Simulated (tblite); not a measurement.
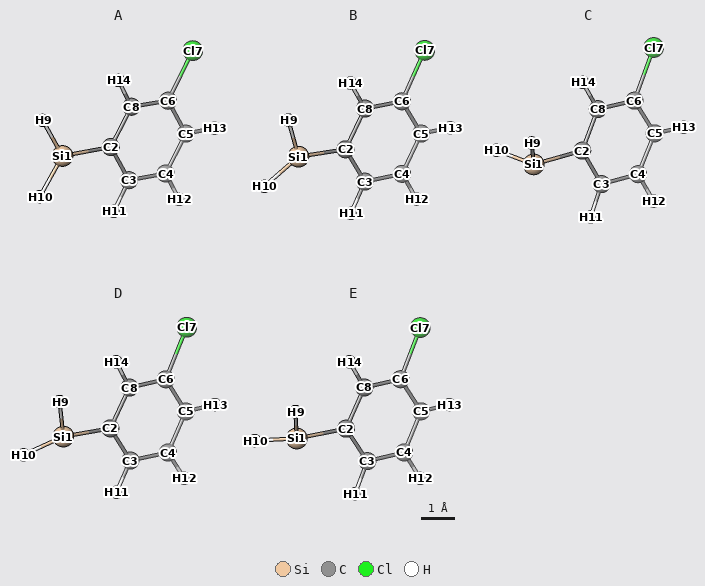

5 geometries from one relaxation of C6H6ClSi (multiplicity 2), in shuffled order. A ball-and-stick model, seen at a tilt.

All numbers below come from GFN2-xTB geometry optimisation, gas phase (tblite 0.8.0). 

Order the frames from highest to lowest energy.

C, E, D, B, A. They are steps 0, 22, 28, 38, 68, at +0.405 eV, +0.195 eV, +0.122 eV, +0.052 eV relative to the last. The largest move after the best rigid fit is that of H10, 1.67 Å. Largest moves by element: H 1.67 Å, Cl 0.33 Å, Si 0.26 Å, C 0.18 Å. Near-neighbour distances that change, for instance: Si1–H10 1.479 → 1.448 Å, C4–H12 1.109 → 1.080 Å, C5–H13 1.104 → 1.078 Å, C2–C3 1.381 → 1.407 Å. Bond angles that change, for instance: C2–Si1–H10 106.2° → 119.6°, H9–Si1–H10 108.5° → 119.4°, C2–Si1–H9 113.5° → 120.0°. Over 68 geometry steps the energy falls by 0.405 eV. Cost: 0.34 s on 1 thread of AMD EPYC 9R45, with other jobs on the host.
